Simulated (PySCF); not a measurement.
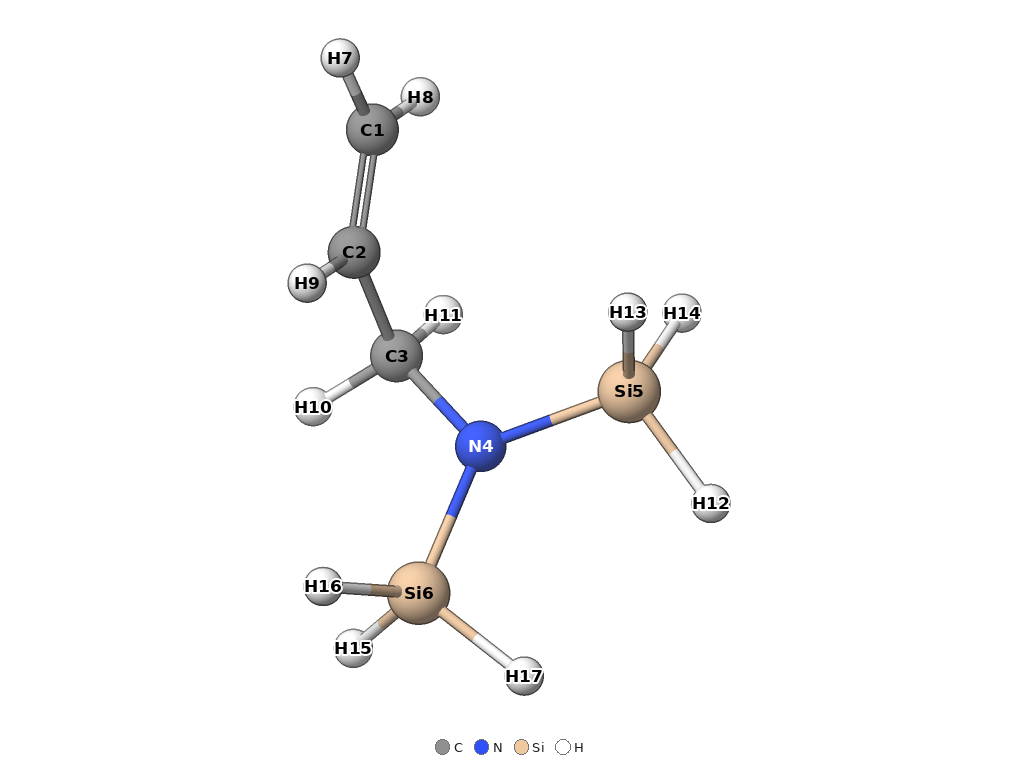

The computed structure is the end point of a PBE0-D3(BJ)/def2-SVP optimisation. No frequency run is at hand to confirm it as a minimum. Properties computed with B3LYP/pcJ-1 indirect spin-spin coupling, non-relativistic, gas phase (PySCF 2.14.0). Isotopes: 13C, 1H, 15N, 29Si.

Give the spin–spin coupling constants of these pairs, with the number of bonds between them: N4/Si6, Si5/H13, Si6/H17, Si6/H15, N4/H13, Si5/H10, Si5/H15, Si5/H11.

```
    pair  bonds apart  J (Hz)
 N4, Si6            1    12.5
Si5, H13            1  −228.7
Si6, H17            1  −225.8
Si6, H15            1  −227.7
 N4, H13            2    −3.4
Si5, H10            3   −13.3
Si5, H15            3    −5.2
Si5, H11            3    −3.6
```

Time and hardware: the B3LYP/pcJ-1 indirect spin-spin coupling run behind this (17 atoms in its input) took 1.8 min on one thread (processor not recorded).
